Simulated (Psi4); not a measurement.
## Property calculation of O₂

The run: property calculation of O₂, multiplicity 3. Method and program: HF/cc-pVDZ, UHF (Psi4 1.11).

The geometry comes from this level: GFN2-xTB.

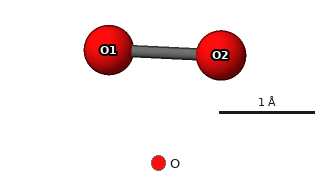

Fig. 1: The structure (ball-and-stick view, seen at a tilt; atoms are numbered from 1 in the order of the input).

### Summary

- outcome: converged
- total energy: −149.627228 hartree
- basis functions: 28
- ⟨S²⟩: 2.033
- dipole moment: 0.00 D
- hardware: 1 thread of Intel Xeon (Granite Rapids), 16 GiB of memory available, shared host
- wall time: 1.1 s
- peak memory: 0.2 GiB

### The input (o2.inp)
```
memory 1600 MB

molecule {
  0 3
  O      0.516930    -0.167240     0.266250
  O     -0.516930     0.167240    -0.266250
  units angstrom
  symmetry c1
}

set {
  basis cc-pVDZ
  reference uhf
  puream true
  scf_type df
  df_basis_scf cc-pvtz-jkfit
  maxiter 150
}

energy_value, wavefunction = energy("scf", return_wfn=True)
oeprop(wavefunction, "DIPOLE", "QUADRUPOLE", "MULLIKEN_CHARGES", "LOWDIN_CHARGES")
```

Launched with:
```bash
psi4 o2.inp o2.out -n 1
```

### What the program printed
```
Psi4 1.11 release

   => Loading Basis Set <=

    Name: CC-PVDZ
    Role: ORBITAL
    Keyword: BASIS

         ---------------------------------------------------------
                                   SCF
                              UHF Reference
                        1 Threads,   1525 MiB Core
         ---------------------------------------------------------

  ==> Geometry <==

    Molecular point group: c1
    Full point group: D_inf_h

    Geometry (in Angstrom), charge = 0, multiplicity = 3:

       Center              X                  Y                   Z               Mass
    ------------   -----------------  -----------------  -----------------  -----------------
         O            0.605041242396     0.000000000000    -0.000000000000    15.994914619570
         O           -0.605041242396    -0.000000000000     0.000000000000    15.994914619570

  Running in c1 symmetry.

  Rotational constants: A = ************  B =      1.43951  C =      1.43951 [cm^-1]
  Rotational constants: A = ************  B =  43155.41717  C =  43155.41717 [MHz]
  Nuclear repulsion =   27.987630519836703

  Charge       = 0
  Multiplicity = 3
  Electrons    = 16
  Nalpha       = 9
  Nbeta        = 7

  ==> Algorithm <==

  SCF Algorithm Type is DF.
  DIIS enabled.
  MOM disabled.
  Fractional occupation disabled.
  Guess Type is SAD.
  Energy threshold   = 1.00e-06
  Density threshold  = 1.00e-06
  Integral threshold = 1.00e-12

  ==> Primary Basis <==

  Basis Set: CC-PVDZ
    Blend: CC-PVDZ
    Number of shells: 12
    Number of basis functions: 28
    Number of Cartesian functions: 30
    Spherical Harmonics?: true
    Max angular momentum: 2

   => Loading Basis Set <=

    Name: CC-PVTZ-JKFIT
    Role: JKFIT
    Keyword: DF_BASIS_SCF

  ==> Integral Setup <==

  DFHelper Memory: AOs need 0.001 GiB; user supplied 1.118 GiB.
  SCF_SUBTYPE=INCORE selected. In-core MEM_DF algorithm will be used.
  Using in-core AOs.

  ==> MemDFJK: Density-Fitted J/K Matrices <==

    J tasked:                   Yes
    K tasked:                   Yes
    wK tasked:                   No
    Memory [MiB]:              1144
    Algorithm:                 Core
    Schwarz Cutoff:           1E-12
    Mask sparsity (%):       0.0000
    Fitting Condition:        1E-10

   => Auxiliary Basis Set <=

  Basis Set: CC-PVTZ-JKFIT
    Blend: CC-PVTZ-JKFIT
    Number of shells: 50
    Number of basis functions: 158
    Number of Cartesian functions: 192
    Spherical Harmonics?: true
    Max angular momentum: 4

  Minimum eigenvalue in the overlap matrix is 1.9355484124E-02.
  Reciprocal condition number of the overlap matrix is 6.8242538589E-03.
    Using symmetric orthogonalization.

  ==> Pre-Iterations <==

  SCF Guess: Superposition of Atomic Densities via on-the-fly atomic UHF (no occupation information).

   -------------------------
    Irrep   Nso     Nmo
   -------------------------
     A         28      28
   -------------------------
    Total      28      28
   -------------------------

  ==> Iterations <==

                           Total Energy        Delta E     RMS |[F,P]|

   @DF-UHF iter SAD:  -148.84534414936442   -1.48845e+02   0.00000e+00
   @DF-UHF iter   1:  -149.58628265732878   -7.40939e-01   1.03914e-02 DIIS/ADIIS
   @DF-UHF iter   2:  -149.62214362605386   -3.58610e-02   3.13958e-03 DIIS/ADIIS
   @DF-UHF iter   3:  -149.62619630814484   -4.05268e-03   1.21922e-03 DIIS/ADIIS
   @DF-UHF iter   4:  -149.62717624302473   -9.79935e-04   2.79163e-04 DIIS/ADIIS
   @DF-UHF iter   5:  -149.62722512544886   -4.88824e-05   6.49719e-05 DIIS
   @DF-UHF iter   6:  -149.62722781636614   -2.69092e-06   4.02063e-06 DIIS
   @DF-UHF iter   7:  -149.62722782591200   -9.54586e-09   7.12037e-07 DIIS
  Energy and wave function converged.

  ==> Post-Iterations <==

   @Spin Contamination Metric:   3.318219191E-02
   @S^2 Expected:                2.000000000E+00
   @S^2 Observed:                2.033182192E+00
   @S   Expected:                1.000000000E+00
   @S   Observed:                1.000000000E+00

    Orbital Energies [Eh]
    ---------------------

    Alpha Occupied:

       1A    -20.751191     2A    -20.750558     3A     -1.716232
       4A     -1.202344     5A     -0.836548     6A     -0.836548
       7A     -0.756974     8A     -0.550238     9A     -0.550238

    Alpha Virtual:

      10A      0.424676    11A      1.054336    12A      1.054336
      13A      1.065216    14A      1.146571    15A      1.164625
      16A      1.164625    17A      1.315648    18A      1.947513
      19A      2.368801    20A      2.368801    21A      2.627952
      22A      2.627952    23A      2.935137    24A      2.935137
      25A      3.138770    26A      3.637645    27A      3.637645
      28A      4.171667

    Beta Occupied:

       1A    -20.696471     2A    -20.695300     3A     -1.585083
       4A     -0.995122     5A     -0.696561     6A     -0.571265
       7A     -0.571265

    Beta Virtual:

       8A      0.113874     9A      0.113874    10A      0.501893
      11A      1.095444    12A      1.165382    13A      1.176012
      14A      1.176012    15A      1.290661    16A      1.290661
      17A      1.347107    18A      1.999349    19A      2.442212
      20A      2.442212    21A      2.745643    22A      2.745643
      23A      3.083172    24A      3.083172    25A      3.210848
      26A      3.714410    27A      3.714410    28A      4.217778

    Final Occupation by Irrep:
              A
    DOCC [     7 ]
    SOCC [     2 ]
    NA   [     9 ]
    NB   [     7 ]

  @DF-UHF Final Energy:  -149.62722782591200

   => Energetics <=

    Nuclear Repulsion Energy =             27.9876305198367028
    One-Electron Energy =                -261.4677708121334945
    Two-Electron Energy =                  83.8529124663847796
    Total Energy =                       -149.6272278259120299

  UHF NO Occupations:
  HONO-2 :    7  A 1.9937083
  HONO-1 :    8  A 1.0000000
  HONO-0 :    9  A 1.0000000
  LUNO+0 :   10  A 0.0062917
  LUNO+1 :   11  A 0.0062917
  LUNO+2 :   12  A 0.0031921
  LUNO+3 :   13  A 0.0007694

Computation Completed

Properties will be evaluated at   0.000000,   0.000000,   0.000000 [a0]

Properties computed using the SCF density matrix

 Multipole Moments:

 ------------------------------------------------------------------------------------
     Multipole            Electronic (a.u.)      Nuclear  (a.u.)        Total (a.u.)
 ------------------------------------------------------------------------------------

 L = 1.  Multiply by 2.5417464519 to convert [e a0] to [Debye]
 Dipole X            :         -0.0000000            0.0000000           -0.0000000
 Dipole Y            :          0.0000000            0.0000000            0.0000000
 Dipole Z            :         -0.0000000            0.0000000           -0.0000000
 Magnitude           :                                                    0.0000000

 ------------------------------------------------------------------------------------

	total time  =          1 seconds =       0.02 minutes

Properties will be evaluated at   0.000000,   0.000000,   0.000000 [a0]
OEProp: No title given, name of density matrix used for the following properties is 'SCF alpha density'

 Multipole Moments:

 ------------------------------------------------------------------------------------
     Multipole            Electronic (a.u.)      Nuclear  (a.u.)        Total (a.u.)
 ------------------------------------------------------------------------------------

 L = 1.  Multiply by 2.5417464519 to convert [e a0] to [Debye]
 Dipole X            :         -0.0000000            0.0000000           -0.0000000
 Dipole Y            :          0.0000000            0.0000000            0.0000000
 Dipole Z            :         -0.0000000            0.0000000           -0.0000000
 Magnitude           :                                                    0.0000000

 L = 2.  Multiply by 1.3450342976 to convert [e a0^2] to [Debye ang]
 Quadrupole XX       :        -28.6846593           20.9164355           -7.7682238
 Quadrupole XY       :         -0.0000000            0.0000000           -0.0000000
 Quadrupole XZ       :          0.0000000           -0.0000000            0.0000000
 Quadrupole YY       :         -7.3292441            0.0000000           -7.3292441
 Quadrupole YZ       :         -0.0000000           -0.0000000           -0.0000000
 Quadrupole ZZ       :         -7.3292441            0.0000000           -7.3292441
 Traceless XX        :        -14.2369435           13.9442903           -0.2926531
 Traceless YY        :          7.1184717           -6.9721452            0.1463266
 Traceless ZZ        :          7.1184717           -6.9721452            0.1463266

 ------------------------------------------------------------------------------------
  Mulliken Charges: (a.u.)
   Center  Symbol    Alpha    Beta     Spin     Total
       1     O     4.50000  3.50000  1.00000 -0.00000
       2     O     4.50000  3.50000  1.00000  0.00000

   Total alpha =  9.00000, Total beta =  7.00000, Total charge = -0.00000

  Lowdin Charges: (a.u.)
   Center  Symbol    Alpha    Beta     Spin     Total
       1     O     4.50000  3.50000  1.00000 -0.00000
       2     O     4.50000  3.50000  1.00000  0.00000

  Total alpha =  9.00000, Total beta =  7.00000, Total charge = -0.00000

    Psi4 run time: 0:00:00.45
```
